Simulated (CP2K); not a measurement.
**GFN1-xTB run of BPH4Br− (SMILES P[BH2-]Br)**

What is the energy difference between two shapes of BPH4Br− at GFN1-xTB? 

The results are computed with CP2K 2026.2.

3 further runs of the same task are left out: 1 that didn't finish, 2 set aside as unsound or not needed.

## Step 1: The molecule

BPH4Br− has 7 atoms, charge -1, and is taken as a singlet. SMILES: `P[BH2-]Br`. The coordinates come from a GFN2-xTB relaxation. This is one conformer, not always the lowest.

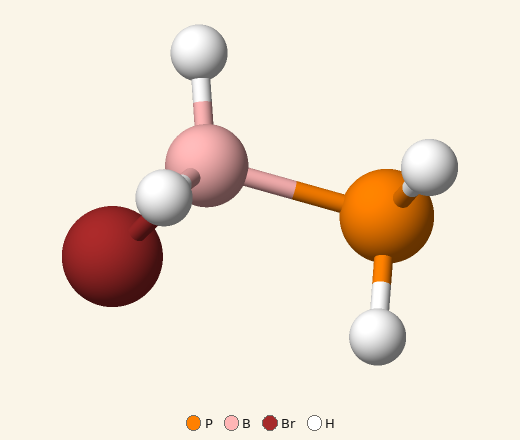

The structure, seen from a chosen angle (phosphorus orange, boron pink, bromine red, hydrogen white).

## Step 2: Energy and forces at GFN1-xTB

molecule.xyz reads:

```xyz
7

P     -1.273600     0.156240    -0.126780
B      0.632640     0.055200     0.382060
Br     0.864400    -1.657510     1.401700
H     -1.257820    -0.763570    -1.163320
H     -1.179310     1.211000    -1.021850
H      1.335650     0.023910    -0.592680
H      0.878040     0.974730     1.120870
```

gas.inp reads:

```
&FORCE_EVAL
  METHOD Quickstep
  &DFT
    CHARGE -1
    MULTIPLICITY 1
    ! Quickstep
    &QS
      METHOD XTB
      EPS_DEFAULT 1.0E-10
      &XTB
        GFN_TYPE TBLITE
        &TBLITE
          METHOD GFN1
        &END TBLITE
        CHECK_ATOMIC_CHARGES F
      &END XTB
    &END QS
    &POISSON
      PERIODIC NONE
      POISSON_SOLVER ANALYTIC
    &END POISSON
    ! SCF settings
    &SCF
      SCF_GUESS ATOMIC
      EPS_SCF 1.0E-06
      MAX_SCF 150
      ADDED_MOS 8
      &DIAGONALIZATION
        ALGORITHM STANDARD
      &END DIAGONALIZATION
      &MIXING
        METHOD DIRECT_P_MIXING
        ALPHA 0.4
      &END MIXING
    &END SCF
    ! extra output
    &PRINT
      &MOMENTS
        PERIODIC F
        REFERENCE COM
        MAX_MOMENT 1
      &END MOMENTS
      &MO ON
        ENERGIES T
        OCCUPATION_NUMBERS T
        NDIGITS 6
        &EACH
          QS_SCF 0
        &END EACH
        ADD_LAST NUMERIC
      &END MO
      &HIRSHFELD OFF
      &END HIRSHFELD
    &END PRINT
  &END DFT
  &SUBSYS
    ! vacuum box
    &CELL
      ABC [angstrom] 14.6 14.9 14.6
      PERIODIC NONE
    &END CELL
    &TOPOLOGY
      COORD_FILE_NAME molecule.xyz
      COORD_FILE_FORMAT XYZ
      &CENTER_COORDINATES
      &END CENTER_COORDINATES
    &END TOPOLOGY
  &END SUBSYS
  &PRINT
    &FORCES ON
    &END FORCES
  &END PRINT
&END FORCE_EVAL

&GLOBAL
  PROJECT_NAME gas
  RUN_TYPE ENERGY_FORCE
  PRINT_LEVEL MEDIUM
&END GLOBAL
```

Launch:

```sh
$ OMP_NUM_THREADS=1 cp2k.psmp -i gas.inp > gas.out 2>&1
```

Log:

```text
CP2K| version string:                                       CP2K version 2026.2
[...]
 GLOBAL| Method name                                                        CP2K
[...]
 GLOBAL| Run type                                                   ENERGY_FORCE
[...]
                             - Atoms:                                          7
[...]
                             - Spherical basis functions:                     30
[...]
 Number of electrons:                                                         20
[...]
  *** SCF run converged in    11 steps ***
[...]
  Fermi energy:                                                 0.03881093429142
[...]
 TB_DIPOLE| Moment [Debye]         -0.06775868      -3.61813149       2.57882633
 TB_DIPOLE| Derivative [a.u.]       0.00000000       0.00000000       0.00000000
[...]
 ENERGY| Total FORCE_EVAL ( QS ) energy [hartree]            -10.276638977633574
 FORCES| Atomic forces [hartree/bohr]
 FORCES|   Atom     x               y               z               |f|
 FORCES|      1 -1.38336106E-02 -9.99538161E-04  1.61144511E-02   2.12613121E-02
 FORCES|      2 -5.91040830E-03  1.46288017E-02 -1.15750194E-02   1.95682355E-02
 FORCES|      3  3.26156231E-03 -2.67471067E-02  1.57870881E-02   3.12294358E-02
 FORCES|      4  1.47748267E-03 -8.45907271E-03 -8.46095668E-03   1.20551505E-02
 FORCES|      5  1.27856757E-03  1.03207194E-02 -8.59424031E-03   1.34912175E-02
 FORCES|      6  8.75269997E-03  3.98627359E-03 -4.97364567E-03   1.08276168E-02
 FORCES|      7  4.97370640E-03  7.26992287E-03  1.70232291E-03   8.97147910E-03
 FORCES| Sum     6.07153217E-18 -6.07153217E-18  4.27175656E-17
 FORCES| Total atomic force                                       4.35719797E-17
[...]
```

Run time: 0.88 s. Hardware: 1 thread of AMD EPYC 9R45 (Zen 5), shared host; peak memory 0.19 GiB.

## Step 3: The distorted shape

molecule.xyz reads:

```xyz
7

P     -1.258451     0.140665    -0.133016
B      0.614555     0.066287     0.352863
Br     0.828753    -1.671757     1.426191
H     -1.261940    -0.769125    -1.165013
H     -1.129421     1.185839    -1.019954
H      1.305295     0.007317    -0.619401
H      0.888155     0.937826     1.123703
```

calc.inp reads:

```
&GLOBAL
 PROJECT calc
 RUN_TYPE ENERGY_FORCE
 PRINT_LEVEL MEDIUM
&END GLOBAL

&FORCE_EVAL
 METHOD QS
 &DFT
  CHARGE -1
  MULTIPLICITY 1
  # Quickstep
  &QS
   METHOD XTB
   EPS_DEFAULT 1.0E-10
   &XTB
    GFN_TYPE TBLITE
    &TBLITE
     METHOD GFN1
    &END TBLITE
    CHECK_ATOMIC_CHARGES F
   &END XTB
  &END QS
  &POISSON
   PERIODIC NONE
   POISSON_SOLVER ANALYTIC
  &END POISSON
  # SCF settings
  &SCF
   SCF_GUESS ATOMIC
   EPS_SCF 1.0E-06
   MAX_SCF 150
   ADDED_MOS 8
   &DIAGONALIZATION
    ALGORITHM STANDARD
   &END DIAGONALIZATION
   &MIXING
    METHOD DIRECT_P_MIXING
    ALPHA 0.4
   &END MIXING
  &END SCF
  &PRINT
   &MOMENTS
    PERIODIC F
    REFERENCE COM
    MAX_MOMENT 1
   &END MOMENTS
   &MO ON
    ENERGIES T
    OCCUPATION_NUMBERS T
    NDIGITS 6
    &EACH
     QS_SCF 0
    &END EACH
    ADD_LAST NUMERIC
   &END MO
   &HIRSHFELD OFF
   &END HIRSHFELD
  &END PRINT
 &END DFT
 # structure
 &SUBSYS
  &CELL
   ABC [angstrom] 14.6 14.9 14.6
   PERIODIC NONE
  &END CELL
  &TOPOLOGY
   COORD_FILE_NAME molecule.xyz
   COORD_FILE_FORMAT XYZ
   &CENTER_COORDINATES
   &END CENTER_COORDINATES
  &END TOPOLOGY
 &END SUBSYS
 # extra output
 &PRINT
  &FORCES ON
  &END FORCES
 &END PRINT
&END FORCE_EVAL
```

Launch:

```sh
$ OMP_NUM_THREADS=1 cp2k.psmp calc.inp > calc.out
```

Log:

```text
CP2K| version string:                                       CP2K version 2026.2
[...]
 GLOBAL| Method name                                                        CP2K
[...]
 GLOBAL| Run type                                                   ENERGY_FORCE
[...]
                             - Atoms:                                          7
[...]
                             - Spherical basis functions:                     30
[...]
 Number of electrons:                                                         20
[...]
  *** SCF run converged in    11 steps ***
[...]
  Fermi energy:                                                 0.04038664557017
[...]
 TB_DIPOLE| Moment [Debye]         -0.16118787      -3.47733285       2.53564796
 TB_DIPOLE| Derivative [a.u.]       0.00000000       0.00000000       0.00000000
[...]
 ENERGY| Total FORCE_EVAL ( QS ) energy [hartree]            -10.275886077352418
 FORCES| Atomic forces [hartree/bohr]
 FORCES|   Atom     x               y               z               |f|
 FORCES|      1 -2.28175944E-02  2.52379719E-03  1.89493912E-02   2.97672906E-02
 FORCES|      2  1.51269647E-03 -2.59614825E-03  1.53119820E-05   3.00474138E-03
 FORCES|      3  2.28501048E-03 -1.70165988E-02  8.05808486E-03   1.89662500E-02
 FORCES|      4  2.49278755E-03 -1.14216835E-02 -1.09042672E-02   1.59866159E-02
 FORCES|      5 -7.02317237E-04  1.34895959E-02 -1.12556281E-02   1.75827077E-02
 FORCES|      6  1.22654870E-02  3.40570483E-03 -5.69087761E-03   1.39437113E-02
 FORCES|      7  4.96393008E-03  1.16153326E-02  8.27984917E-04   1.26586774E-02
 FORCES| Sum     1.38777878E-17  1.21430643E-17  1.07769696E-16
 FORCES| Total atomic force                                       1.09335970E-16
[...]
```

It took 0.88 s on 1 thread of AMD EPYC 9R45 (Zen 5), shared host; peak memory 0.19 GiB.

## Step 4: What came out

Level: GFN1-xTB.

| quantity | value |
| --- | --- |
| first shape: total energy | -10.27664 Eh |
| first shape: HOMO energy | -3.56 eV |
| first shape: LUMO energy | 1.95 eV |
| first shape: HOMO–LUMO gap | 5.51 eV |
| first shape: largest force on an atom | 1.606 eV/Å |
| distorted shape: total energy | -10.27589 Eh |
| distorted shape: HOMO energy | -3.56 eV |
| distorted shape: LUMO energy | 1.99 eV |
| distorted shape: HOMO–LUMO gap | 5.55 eV |
| distorted shape: largest force on an atom | 1.531 eV/Å |
| energy change with the atoms displaced | 0.020 eV |

**Reading.** With the atoms displaced the energy rises by 0.02 eV (0.5 kcal/mol). The first shape isn't relaxed at this level, so the change isn't measured from a minimum. The largest force (first shape) is 1.61 eV/Å: the shape isn't a stationary point for this species at this level.
